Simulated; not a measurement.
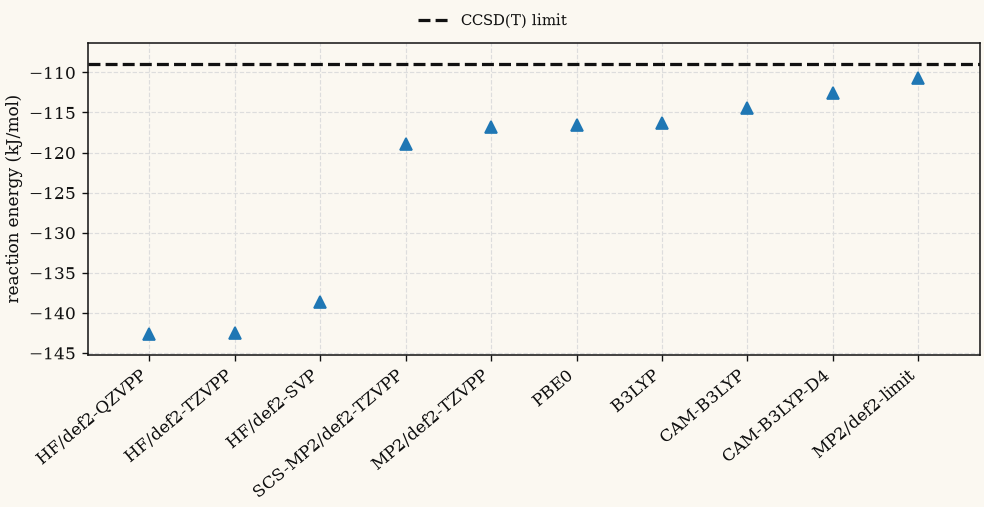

Electronic reaction energy of C₂H₅F₂Ga (C[CH2][Ga]([F])[F]) + HBr (Br) → GaBrF₂ ([F][Ga]([F])[Br]) + C₂H₆ (CC) (SMILES in brackets) at several levels (functionals in def2-TZVPP unless a basis is named), isolated molecules at PBE0-D4 triple-zeta geometries, minima by their frequencies, no zero-point or thermal terms. The line is frozen-core CCSD(T) at the basis limit (MP2 extrapolated from triple and quadruple zeta, plus CCSD(T) less MP2 in a smaller set). No dispersion term is added to PBE0, B3LYP and CAM-B3LYP. The distance of HF/def2-SVP, SCS-MP2/def2-TZVPP and MP2/def2-TZVPP to the limit includes basis error. The limit lies 6.1 kJ/mol from CCSD(T)/def2-TZVPP, so the line itself is uncertain by a part of that.

### What range do the values span, the line included?

From −142.6 kJ/mol (HF/def2-QZVPP) to −109.0 kJ/mol (CCSD(T) limit).

### Give the values.

| level | kJ/mol | less CCSD(T) limit |
| --- | --- | --- |
| HF/def2-QZVPP | −142.6 | −33.7 |
| HF/def2-TZVPP | −142.6 | −33.6 |
| HF/def2-SVP | −138.7 | −29.7 |
| SCS-MP2/def2-TZVPP | −118.9 | −9.9 |
| MP2/def2-TZVPP | −116.8 | −7.9 |
| PBE0 | −116.6 | −7.6 |
| B3LYP | −116.3 | −7.3 |
| CAM-B3LYP | −114.5 | −5.5 |
| CAM-B3LYP-D4 | −112.6 | −3.6 |
| MP2/def2-limit | −110.7 | −1.8 |
| CCSD(T) limit | −109.0 | 0.0 |

Caveats: no scalar relativity up to krypton; outer-core shells are correlated without core-valence functions, which makes the correlated values less sure; one conformer of each flexible molecule.
